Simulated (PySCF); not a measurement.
# H₆OSSi₂: core binding energies at several levels of theory

How much do the core binding energies of H₆OSSi₂ (`O[SiH2]S[SiH3]`) depend on the level of theory, and what does each level cost?

The runs use PySCF 2.14.0, with density-fitted response routines of our own; the level of theory stands in each step. All values are computed, except where a source is named. Atoms are numbered from 0 throughout.

## Step 1: The molecule as given

10 atoms, charge 0, multiplicity 1; geometry from: PBE0-D3(BJ)/def2-SVP.

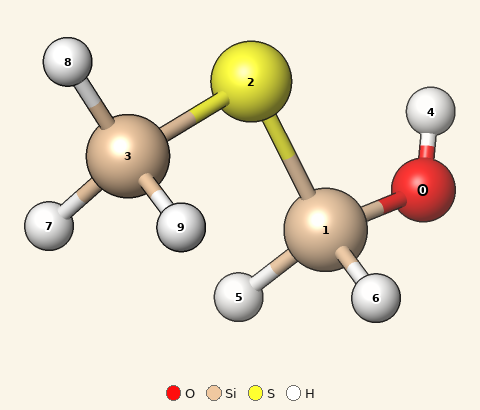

As it starts; oxygen red, silicon light orange, sulfur yellow, hydrogen white, atoms numbered.

## Step 2: Core-electron binding energies: SCAN, X2C

What the job is given:

```
{"job": {"kind": "xps"}, "charge": 0, "multiplicity": 1}
O      2.752831    -0.587068    -0.060898
Si     1.101118    -0.712372    -0.059280
S      0.311739     1.145295     0.698934
Si    -1.791852     0.732017     0.546675
H      3.135999     0.259760     0.183574
H      0.587551    -0.947282    -1.439511
H      0.678553    -1.843061     0.814612
H     -2.178513     0.444245    -0.866611
H     -2.482651     1.958928     1.030355
H     -2.169864    -0.437998     1.394047
```

Method: delta-SCF UKS SCAN, pcX-2 on the ionised atom, pcseg-1 elsewhere, spin-free X2C.

Started as:

```bash
$ OMP_NUM_THREADS=1 python probes_run.py task.json out
```

One launch serves the whole session: the jobs run in the order shown.

Standard output:

```text
ground state, core basis on atom 0 (O), 129 functions
  cycle   1  E = -1058.06759061  |g| = 8.40e-01
  cycle   2  E = -1057.63802809  |g| = 1.69e+00
  cycle   3  E = -1058.19114073  |g| = 1.44e-01
  cycle   4  E = -1058.19427468  |g| = 8.33e-02
  cycle   5  E = -1058.19643514  |g| = 1.62e-02
  cycle   6  E = -1058.19651707  |g| = 4.59e-03
  cycle   7  E = -1058.19652390  |g| = 1.69e-03
  cycle   8  E = -1058.19652310  |g| = 3.07e-04
  E(ground) = -1058.27257946 Eh
hole in O 1s of atom 0
  cycle   1  E = -1037.57839321  |g| = 2.22e+00
  cycle   2  E = -1035.53957742  |g| = 2.53e+00
  cycle   3  E = -1038.10122800  |g| = 7.16e-01
  cycle   4  E = -1038.31884887  |g| = 3.30e-01
  cycle   5  E = -1038.38053377  |g| = 1.39e-01
  cycle   6  E = -1038.39306913  |g| = 3.11e-02
  cycle   7  E = -1038.39372405  |g| = 8.92e-03
  cycle   8  E = -1038.39377704  |g| = 1.88e-03
  cycle   9  E = -1038.39377721  |g| = 1.15e-03
  cycle  10  E = -1038.39377876  |g| = 2.08e-04
  E(ion) = -1038.47085539 Eh   <S^2> = 0.7615   hole on atom = 1.000   binding energy = 538.832 eV
ground state, core basis on atom 1 (Si), 140 functions
  cycle   1  E = -1058.26553499  |g| = 2.96e-01
  cycle   2  E = -1058.26383751  |g| = 1.25e-01
  cycle   3  E = -1058.26221854  |g| = 1.51e-01
  cycle   4  E = -1058.26649354  |g| = 1.38e-02
  cycle   5  E = -1058.26652212  |g| = 2.97e-03
  cycle   6  E = -1058.26652627  |g| = 3.86e-04
  E(ground) = -1058.30376609 Eh
hole in Si 1s of atom 1
  cycle   1  E = -989.29400177  |g| = 4.35e+00
  cycle   2  E = -988.96036552  |g| = 2.33e+00
  cycle   3  E = -989.60055045  |g| = 1.05e+00
  cycle   4  E = -990.25537331  |g| = 3.95e-01
  cycle   5  E = -990.33971418  |g| = 1.37e-01
  cycle   6  E = -990.34784733  |g| = 6.40e-02
  cycle   7  E = -990.34933442  |g| = 2.42e-02
  cycle   8  E = -990.34965646  |g| = 7.72e-03
  cycle   9  E = -990.34968872  |g| = 1.68e-03
  cycle  10  E = -990.34968945  |g| = 4.49e-04
  E(ion) = -990.39556898 Eh   <S^2> = 0.7524   hole on atom = 1.000   binding energy = 1847.876 eV
hole in Si 2p of atom 1
  cycle   1  E = -1053.95611556  |g| = 1.24e+00
  cycle   2  E = -1053.54514282  |g| = 1.32e+00
  cycle   3  E = -1054.15470543  |g| = 4.30e-01
  cycle   4  E = -1054.26968044  |g| = 1.31e-01
  cycle   5  E = -1054.27855105  |g| = 5.14e-02
  cycle   6  E = -1054.28010390  |g| = 1.44e-02
  cycle   7  E = -1054.28018260  |g| = 6.93e-03
  cycle   8  E = -1054.28020333  |g| = 2.68e-03
  cycle   9  E = -1054.28020803  |g| = 3.52e-04
  E(ion) = -1054.32896266 Eh   <S^2> = 0.7525   hole on atom = 1.003   binding energy = 108.160 eV
  2p3/2 = 107.900 eV   2p1/2 = 108.527 eV
ground state, core basis on atom 2 (S), 140 functions
  cycle   1  E = -1058.30927335  |g| = 4.05e-01
  cycle   2  E = -1058.30899454  |g| = 5.47e-02
  cycle   3  E = -1058.30804160  |g| = 8.24e-02
  cycle   4  E = -1058.30983878  |g| = 6.88e-03
  cycle   5  E = -1058.30984491  |g| = 4.89e-03
  cycle   6  E = -1058.30984768  |g| = 4.70e-04
  E(ground) = -1058.37457705 Eh
hole in S 1s of atom 2
  cycle   1  E = -966.07511703  |g| = 5.08e+00
  cycle   2  E = -966.34865096  |g| = 2.19e+00
  cycle   3  E = -966.74777027  |g| = 1.02e+00
  cycle   4  E = -967.23692961  |g| = 3.84e-01
  cycle   5  E = -967.28825394  |g| = 2.04e-01
  cycle   6  E = -967.30440579  |g| = 4.08e-02
  cycle   7  E = -967.30486882  |g| = 1.31e-02
  cycle   8  E = -967.30493974  |g| = 6.07e-03
  cycle   9  E = -967.30496128  |g| = 3.78e-04
  cycle  10  E = -967.30496160  |g| = 1.18e-04
  E(ion) = -967.36009563 Eh   <S^2> = 0.7512   hole on atom = 1.000   binding energy = 2476.630 eV
hole in S 2p of atom 2
  cycle   1  E = -1051.63325977  |g| = 1.53e+00
  cycle   2  E = -1051.51246369  |g| = 1.29e+00
  cycle   3  E = -1052.02706806  |g| = 3.35e-01
  cycle   4  E = -1052.07213005  |g| = 1.88e-01
  cycle   5  E = -1052.08293898  |g| = 7.50e-02
  cycle   6  E = -1052.08552125  |g| = 1.29e-02
  cycle   7  E = -1052.08560780  |g| = 5.74e-03
  cycle   8  E = -1052.08562603  |g| = 8.12e-04
  cycle   9  E = -1052.08562477  |g| = 2.46e-04
  E(ion) = -1052.15741850 Eh   <S^2> = 0.7533   hole on atom = 1.001   binding energy = 169.178 eV
  2p3/2 = 168.887 eV   2p1/2 = 170.122 eV
ground state, core basis on atom 3 (Si), 140 functions
  cycle   1  E = -1058.25764806  |g| = 2.88e-01
  cycle   2  E = -1058.25758842  |g| = 4.22e-02
  cycle   3  E = -1058.25729491  |g| = 4.50e-02
  cycle   4  E = -1058.25787048  |g| = 1.14e-02
  cycle   5  E = -1058.25789952  |g| = 2.33e-03
  cycle   6  E = -1058.25790308  |g| = 2.95e-04
  E(ground) = -1058.29477995 Eh
hole in Si 1s of atom 3
  cycle   1  E = -989.29900367  |g| = 4.35e+00
  cycle   2  E = -987.13380741  |g| = 2.74e+00
  cycle   3  E = -980.31375409  |g| = 3.11e+00
  cycle   4  E = -990.22350924  |g| = 5.14e-01
  cycle   5  E = -990.31041739  |g| = 2.67e-01
  cycle   6  E = -990.35474587  |g| = 1.14e-01
  cycle   7  E = -990.36059155  |g| = 4.50e-02
  cycle   8  E = -990.36141670  |g| = 1.67e-02
  cycle   9  E = -990.36158206  |g| = 5.80e-03
  cycle  10  E = -990.36160601  |g| = 1.42e-03
  cycle  11  E = -990.36160827  |g| = 3.45e-04
  E(ion) = -990.40730936 Eh   <S^2> = 0.7527   hole on atom = 1.000   binding energy = 1847.312 eV
hole in Si 2p of atom 3
  cycle   1  E = -1053.95815756  |g| = 1.23e+00
  cycle   2  E = -1052.97184033  |g| = 1.55e+00
  cycle   3  E = -1054.02890700  |g| = 6.94e-01
  cycle   4  E = -1054.27893907  |g| = 1.22e-01
  cycle   5  E = -1054.28153756  |g| = 9.51e-02
  cycle   6  E = -1054.28614915  |g| = 3.24e-02
  cycle   7  E = -1054.28674714  |g| = 7.33e-03
  cycle   8  E = -1054.28677932  |g| = 3.91e-03
  cycle   9  E = -1054.28678731  |g| = 1.04e-03
  cycle  10  E = -1054.28678905  |g| = 3.83e-04
  E(ion) = -1054.33567580 Eh   <S^2> = 0.7525   hole on atom = 1.003   binding energy = 107.733 eV
  2p3/2 = 107.489 eV   2p1/2 = 108.114 eV
```

Run time: 40 s. Hardware: 1 thread of Arm Neoverse N1, shared host; peak memory 0.48 GiB.

Binding energies by hole, beside the orbital energy of the ground state; the difference holds orbital relaxation and, for a density functional, its self-interaction error:

| hole | stands for | environment | ΔSCF (eV; 2p as the shell's mean) | −ε (eV) | ⟨S²⟩ |
| --- | --- | --- | --- | --- | --- |
| O1s on O0 | O0 | oxygen bonded to Si, H | 538.83 | 517.0 | 0.761 |
| Si1s on Si1 | Si1 | silicon bonded to O, S, 2 H | 1847.88 | 1794.6 | 0.752 |
| Si2p on Si1 | Si1 | silicon bonded to O, S, 2 H | 108.11 | 97.3 | 0.752 |
| S1s on S2 | S2 | sulfur bonded to 2 Si | 2476.63 | 2414.8 | 0.751 |
| S2p on S2 | S2 | sulfur bonded to 2 Si | 169.30 | 158.0 | 0.753 |
| Si1s on Si3 | Si3 | silicon bonded to S, 3 H | 1847.31 | 1794.3 | 0.753 |
| Si2p on Si3 | Si3 | silicon bonded to S, 3 H | 107.70 | 97.0 | 0.753 |

With the spin-orbit splitting: Si1 2p3/2 107.90, 2p1/2 108.53 eV; S2 2p3/2 168.89, 2p1/2 170.12 eV; Si3 2p3/2 107.49, 2p1/2 108.11 eV. The table gives each 2p level as the mean over the whole 2p shell (two parts 2p3/2, one part 2p1/2), which differs a little from the single hole in the log.

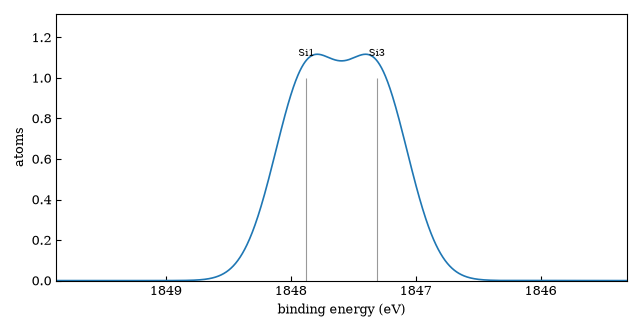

The Si1s photoelectron lines, weighted by the number of atoms. Lines are broadened to a width of 0.60 eV (Gaussian).

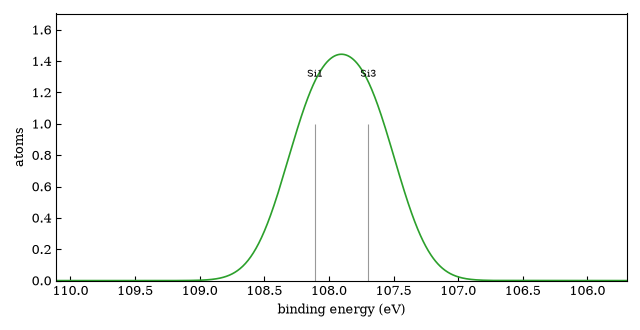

The Si2p photoelectron lines, weighted by the number of atoms. Lines are broadened to a width of 0.60 eV (Gaussian).

## Step 3: Core holes by ΔSCF: B3LYP, X2C

The job, as its differences from that of step 2:

```diff
@@ -1,2 +1,2 @@
-{"job": {"kind": "xps"}, "charge": 0, "multiplicity": 1}
+{"job": {"kind": "xps", "xc": "B3LYP"}, "charge": 0, "multiplicity": 1}
 O      2.752831    -0.587068    -0.060898
```

Method: delta-SCF UKS B3LYP, pcX-2 on the ionised atom, pcseg-1 elsewhere, spin-free X2C.

Standard output:

```text
ground state, core basis on atom 0 (O), 129 functions
  cycle   1  E = -1058.15449764  |g| = 8.11e-01
  cycle   2  E = -1057.88211499  |g| = 1.44e+00
  cycle   3  E = -1058.27237738  |g| = 1.04e-01
  cycle   4  E = -1058.27429977  |g| = 5.27e-02
  cycle   5  E = -1058.27522843  |g| = 7.99e-03
  cycle   6  E = -1058.27524763  |g| = 1.26e-03
  cycle   7  E = -1058.27524658  |g| = 3.01e-04
  E(ground) = -1058.27451287 Eh
hole in O 1s of atom 0
  cycle   1  E = -1037.67309819  |g| = 2.23e+00
  cycle   2  E = -1035.89444119  |g| = 2.49e+00
  cycle   3  E = -1038.26276476  |g| = 6.15e-01
  cycle   4  E = -1038.44020698  |g| = 2.45e-01
  cycle   5  E = -1038.47607344  |g| = 9.06e-02
  cycle   6  E = -1038.48156864  |g| = 1.81e-02
  cycle   7  E = -1038.48178950  |g| = 4.53e-03
  cycle   8  E = -1038.48180160  |g| = 6.84e-04
  cycle   9  E = -1038.48180310  |g| = 3.39e-04
  E(ion) = -1038.48133020 Eh   <S^2> = 0.7566   hole on atom = 1.000   binding energy = 538.600 eV
ground state, core basis on atom 1 (Si), 140 functions
  cycle   1  E = -1058.31804935  |g| = 1.71e-01
  cycle   2  E = -1058.31778240  |g| = 7.21e-02
  cycle   3  E = -1058.31787073  |g| = 6.27e-02
  cycle   4  E = -1058.31858256  |g| = 1.14e-02
  cycle   5  E = -1058.31860625  |g| = 1.73e-03
  cycle   6  E = -1058.31860459  |g| = 1.49e-04
  E(ground) = -1058.31834164 Eh
hole in Si 1s of atom 1
  cycle   1  E = -989.38521564  |g| = 4.39e+00
  cycle   2  E = -989.42799056  |g| = 2.16e+00
  cycle   3  E = -990.01021813  |g| = 8.58e-01
  cycle   4  E = -990.39731584  |g| = 3.33e-01
  cycle   5  E = -990.45670757  |g| = 9.75e-02
  cycle   6  E = -990.46018946  |g| = 3.87e-02
  cycle   7  E = -990.46079695  |g| = 1.08e-02
  cycle   8  E = -990.46086953  |g| = 2.06e-03
  cycle   9  E = -990.46087263  |g| = 3.40e-04
  E(ion) = -990.46053509 Eh   <S^2> = 0.7518   hole on atom = 1.000   binding energy = 1846.505 eV
hole in Si 2p of atom 1
  cycle   1  E = -1054.01704404  |g| = 1.23e+00
  cycle   2  E = -1053.83624643  |g| = 1.16e+00
  cycle   3  E = -1054.28041672  |g| = 3.21e-01
  cycle   4  E = -1054.34141735  |g| = 9.14e-02
  cycle   5  E = -1054.34518903  |g| = 4.00e-02
  cycle   6  E = -1054.34589426  |g| = 1.02e-02
  cycle   7  E = -1054.34594499  |g| = 2.13e-03
  cycle   8  E = -1054.34594771  |g| = 5.71e-04
  cycle   9  E = -1054.34594734  |g| = 1.57e-04
  E(ion) = -1054.34566326 Eh   <S^2> = 0.7527   hole on atom = 1.002   binding energy = 108.102 eV
  2p3/2 = 107.841 eV   2p1/2 = 108.463 eV
ground state, core basis on atom 2 (S), 140 functions
  cycle   1  E = -1058.37740923  |g| = 2.22e-01
  cycle   2  E = -1058.37746035  |g| = 4.24e-02
  cycle   3  E = -1058.37737316  |g| = 4.21e-02
  cycle   4  E = -1058.37770869  |g| = 1.01e-02
  cycle   5  E = -1058.37772482  |g| = 1.71e-03
  cycle   6  E = -1058.37772603  |g| = 1.51e-04
  E(ground) = -1058.37694863 Eh
hole in S 1s of atom 2
  cycle   1  E = -966.22761460  |g| = 5.14e+00
  cycle   2  E = -966.61246655  |g| = 2.16e+00
  cycle   3  E = -967.13248253  |g| = 8.02e-01
  cycle   4  E = -967.40114590  |g| = 3.02e-01
  cycle   5  E = -967.43625904  |g| = 1.43e-01
  cycle   6  E = -967.44392455  |g| = 1.52e-02
  cycle   7  E = -967.44401969  |g| = 6.47e-03
  cycle   8  E = -967.44404051  |g| = 2.25e-04
  cycle   9  E = -967.44404040  |g| = 9.26e-05
  E(ion) = -967.44319150 Eh   <S^2> = 0.7515   hole on atom = 1.000   binding energy = 2474.434 eV
hole in S 2p of atom 2
  cycle   1  E = -1051.73139712  |g| = 1.53e+00
  cycle   2  E = -1051.70578077  |g| = 1.22e+00
  cycle   3  E = -1052.14843752  |g| = 2.15e-01
  cycle   4  E = -1052.16438923  |g| = 1.45e-01
  cycle   5  E = -1052.17171092  |g| = 4.06e-02
  cycle   6  E = -1052.17251661  |g| = 2.99e-03
  cycle   7  E = -1052.17252193  |g| = 9.02e-04
  cycle   8  E = -1052.17252263  |g| = 9.11e-05
  E(ion) = -1052.17162597 Eh   <S^2> = 0.7519   hole on atom = 1.001   binding energy = 168.855 eV
  2p3/2 = 168.533 eV   2p1/2 = 169.758 eV
ground state, core basis on atom 3 (Si), 140 functions
  cycle   1  E = -1058.31007332  |g| = 1.65e-01
  cycle   2  E = -1058.31015539  |g| = 3.68e-02
  cycle   3  E = -1058.31020322  |g| = 2.21e-02
  cycle   4  E = -1058.31029500  |g| = 4.74e-03
  cycle   5  E = -1058.31030369  |g| = 3.99e-04
  E(ground) = -1058.30937747 Eh
hole in Si 1s of atom 3
  cycle   1  E = -989.39141929  |g| = 4.39e+00
  cycle   2  E = -989.50452007  |g| = 2.11e+00
  cycle   3  E = -990.07981198  |g| = 7.83e-01
  cycle   4  E = -990.40423324  |g| = 3.29e-01
  cycle   5  E = -990.47056608  |g| = 8.49e-02
  cycle   6  E = -990.47340707  |g| = 3.74e-02
  cycle   7  E = -990.47392964  |g| = 1.07e-02
  cycle   8  E = -990.47399274  |g| = 2.31e-03
  cycle   9  E = -990.47399710  |g| = 3.02e-04
  E(ion) = -990.47310750 Eh   <S^2> = 0.7519   hole on atom = 1.000   binding energy = 1845.919 eV
hole in Si 2p of atom 3
  cycle   1  E = -1054.02035980  |g| = 1.22e+00
  cycle   2  E = -1053.88126034  |g| = 1.11e+00
  cycle   3  E = -1054.29498799  |g| = 2.92e-01
  cycle   4  E = -1054.34879284  |g| = 8.93e-02
  cycle   5  E = -1054.35300093  |g| = 3.49e-02
  cycle   6  E = -1054.35354164  |g| = 9.49e-03
  cycle   7  E = -1054.35357983  |g| = 2.19e-03
  cycle   8  E = -1054.35358271  |g| = 6.02e-04
  cycle   9  E = -1054.35358355  |g| = 1.66e-04
  E(ion) = -1054.35267236 Eh   <S^2> = 0.7530   hole on atom = 1.002   binding energy = 107.667 eV
  2p3/2 = 107.420 eV   2p1/2 = 108.040 eV
```

Wall time 53 s (1 thread of Arm Neoverse N1, shared host); peak memory 0.59 GiB.

The holes in one table. −ε is the ground-state orbital energy:

| hole | stands for | environment | ΔSCF (eV; 2p as the shell's mean) | −ε (eV) | ⟨S²⟩ |
| --- | --- | --- | --- | --- | --- |
| O1s on O0 | O0 | oxygen bonded to Si, H | 538.60 | 521.2 | 0.757 |
| Si1s on Si1 | Si1 | silicon bonded to O, S, 2 H | 1846.50 | 1804.1 | 0.752 |
| Si2p on Si1 | Si1 | silicon bonded to O, S, 2 H | 108.05 | 99.9 | 0.753 |
| S1s on S2 | S2 | sulfur bonded to 2 Si | 2474.43 | 2424.9 | 0.751 |
| S2p on S2 | S2 | sulfur bonded to 2 Si | 168.94 | 160.2 | 0.752 |
| Si1s on Si3 | Si3 | silicon bonded to S, 3 H | 1845.92 | 1803.7 | 0.752 |
| Si2p on Si3 | Si3 | silicon bonded to S, 3 H | 107.63 | 99.6 | 0.753 |

With the spin-orbit splitting: Si1 2p3/2 107.84, 2p1/2 108.46 eV; S2 2p3/2 168.53, 2p1/2 169.76 eV; Si3 2p3/2 107.42, 2p1/2 108.04 eV. The table gives each 2p level as the mean over the whole 2p shell (two parts 2p3/2, one part 2p1/2), which differs a little from the single hole in the log.

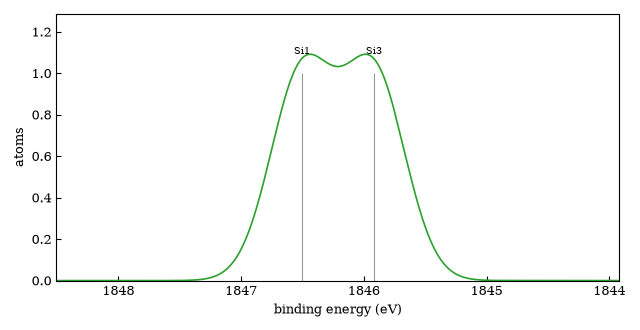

The Si1s photoelectron lines, weighted by the number of atoms. Lines are broadened to a width of 0.60 eV (Gaussian).

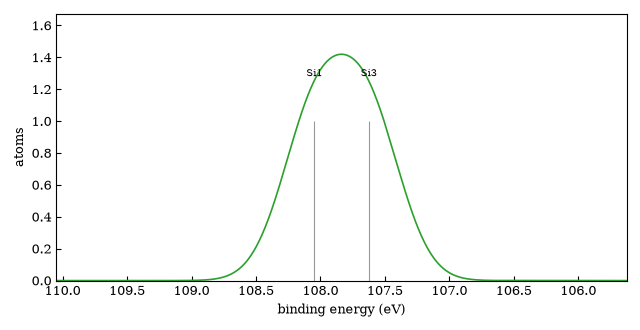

The Si2p photoelectron lines, weighted by the number of atoms. Lines are broadened to a width of 0.60 eV (Gaussian).

[end of part 1 of 4]
